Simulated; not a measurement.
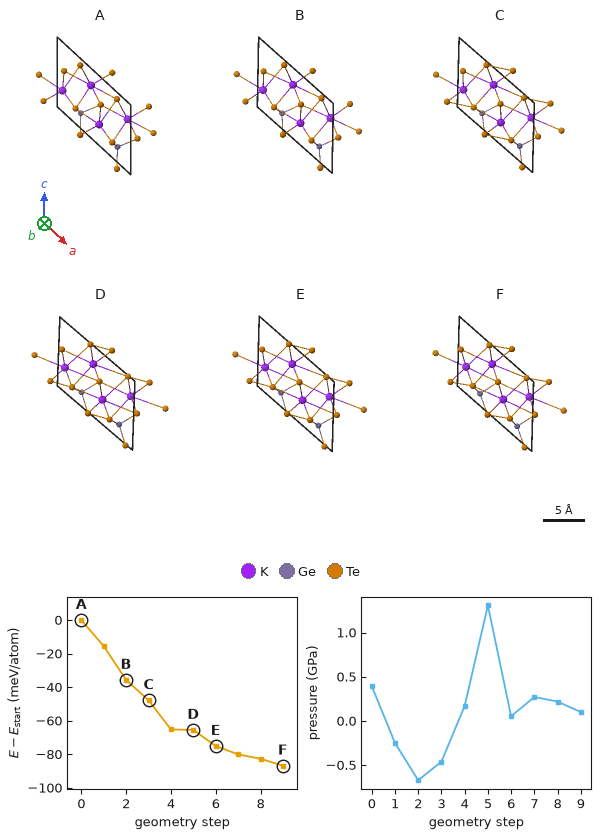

Frames of a relaxation of crystalline K$_{2}$GeTe$_{3}$ (built on the Ca2ZnGa3-8 type type), marked on the history of the run. A ball-and-stick model of the conventional cell (2 times the calculation's cell), seen along the b axis. Lengths and directions refer to the drawn axes.

The calculation used DFT, r2SCAN+rVV10, plane waves, PAW.

The input:
```yaml
crystal:
  lattice:
    - [6.2921895521, -2.6494754764, 0.0213859765]
    - [6.2921895521, 2.6494754764, 0.0213859765]
    - [-5.9994090234, 0.0, 6.0964348214]
  atoms:
    - { symbol: K, position: [0.5418249308, 0.5418249308, 0.8381561239] }
    - { symbol: K, position: [0.4299937747, 0.4299937747, 0.1616271494] }
    - { symbol: Ge, position: [0.1802424567, 0.1802424567, 0.5820562516] }
    - { symbol: Te, position: [0.9077318104, 0.9077318104, 0.421330167] }
    - { symbol: Te, position: [0.7516129688, 0.7516129688, 0.7201149211] }
    - { symbol: Te, position: [0.1885940686, 0.1885940686, 0.276715387] }
kpoints:
  mp_grid: { grid: [6, 6, 4] }
hamiltonian:
  xc: r2scan
  dispersion: rvv10
scf:
  occupations: { method: fermi_dirac, width: 0.03 }
relax:
  f_tol: 0.01
  cell: {}
  max_steps: 120
```

Launched with:
```bash
dft run input.yaml --threads 2 --pin off --max-ram 2211MiB --backend cpu --events-out ev --progress --plain --runs-dir out
```

Describe the path.

Answer. The run was cut off at its time limit before the relaxation converged, so the last structure is only a point on the way. The atom that moves furthest relative to the cell is Te6 (0.90 Å along [3 0 2]). Largest moves by element: Te 0.90 Å, K 0.49 Å, Ge 0.33 Å. The volume changes by +5.4 %, with a 12.250 → 12.144 Å (−0.9 %), b 5.299 → 5.403 Å (+2.0 %), c 8.553 → 8.525 Å (−0.3 %), β 132.7° → 129.8°. Among the contacts that change: Te5–Te6 4.038 → 2.794 Å, Te4–Te6 3.374 → 4.461 Å, K1–Te6 3.603 → 4.549 Å, K2–Te4 5.011 → 4.323 Å. Bond angles that change, for instance: K2–Te6–Ge3 146.6° → 113.2°, K1–Te6–K2 119.5° → 143.5°, K1–Te4–K2 158.1° → 179.0°. The space group stays Cm (No. 8). After 9 geometry steps the energy has fallen by 86.8 meV per atom. The largest force component goes from 0.35 to 0.19 eV/Å. The pressure goes from 0.39 to 0.10 GPa. The run took 12 min on 2 threads of Arm Neoverse V1, on a shared host, peak memory 1.8 GiB. From step 0 to 2: Te6 moves most (0.30 Å), volume +3.3 %, energy −35.7 meV per atom. From step 2 to 3: Te6 moves most (0.20 Å), volume +0.7 %, energy −12.1 meV per atom. From step 3 to 5: Te6 moves most (0.41 Å), volume −0.5 %, energy −17.7 meV per atom. From step 5 to 6: Te5 moves most (0.11 Å), volume +0.5 %, energy −9.6 meV per atom. From step 6 to 9: Te atoms move most (0.16 Å), volume +1.4 %, energy −11.7 meV per atom.

```csv
step,"E − E(0), meV/atom","largest force component, eV/Å","pressure, GPa","volume, Å³/atom"
0,0.00,0.3458,0.39,33.991
1,-15.55,0.3276,-0.25,34.469
2,-35.68,0.2683,-0.67,35.101
3,-47.80,0.2976,-0.46,35.357
4,-65.20,0.2702,0.17,35.188
5,-65.51,0.5626,1.31,35.175
6,-75.10,0.2339,0.05,35.356
7,-80.06,0.2630,0.27,35.715
8,-82.70,0.0954,0.22,35.743
9,-86.80,0.1905,0.10,35.835
```
